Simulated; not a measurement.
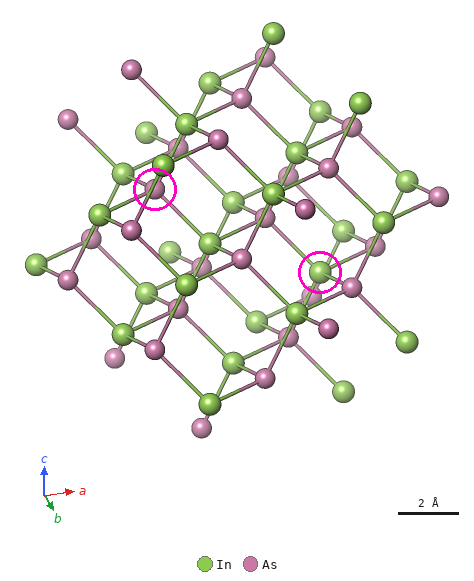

Perfect InAs. Style: ball-and-stick. Shown: the atoms within 7.1 Å of one point, from a free direction.

Computed with DFT, PBEsol, PAW, plane waves. (plane-wave cutoff 420 eV; k-point mesh 1 × 1 × 1; mesh shifted by (0.25, 0.25, 0.25); no spin polarisation) Fermi-Dirac smearing of 0.01 eV. A uniform background neutralises the charged cell. The axes drawn are those of the host's conventional cell.

An indium atom is replaced by antimony and an arsenic atom is taken out (a vacancy), the two sites 6.6 Å apart at the ringed places, in charge state −1. The supercell has 64 sites, and the atoms are relaxed at the host's cell.

Question: How do the neighbours respond?

Answer: In the host the In atom has 4 As at 2.64 Å; the Sb atom ends with 4 As at 2.69 to 2.89 Å. Around the empty As site the host had 4 In at 2.64 Å; after relaxation the nearest atoms are 4 In at 2.00 to 2.21 Å. Of the host's atoms, an indium atom moves furthest from its site, by 0.77 Å. The Sb atom itself moves 0.17 Å from where it was put.

The relaxed defect, seen from the same direction:

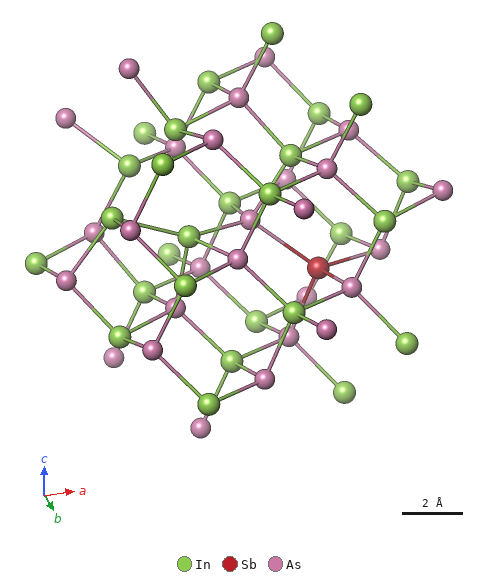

Limits of the set-up: the cell is charged, on a uniform background, and energies carry no finite-size correction.

Time and hardware: the PBEsol relaxation behind this (63 atoms in its input) took 17 s on one NVIDIA H100 GPU, with 4 threads of AMD EPYC 7R13. Launch command: `dft run in.yaml --threads 4 --pin off --max-ram 42750MiB --runs-dir r --events-out ev --progress --plain --backend cuda --devices 0, --max-vram 37GiB`. The machine was shared with other jobs. The program was a development build.
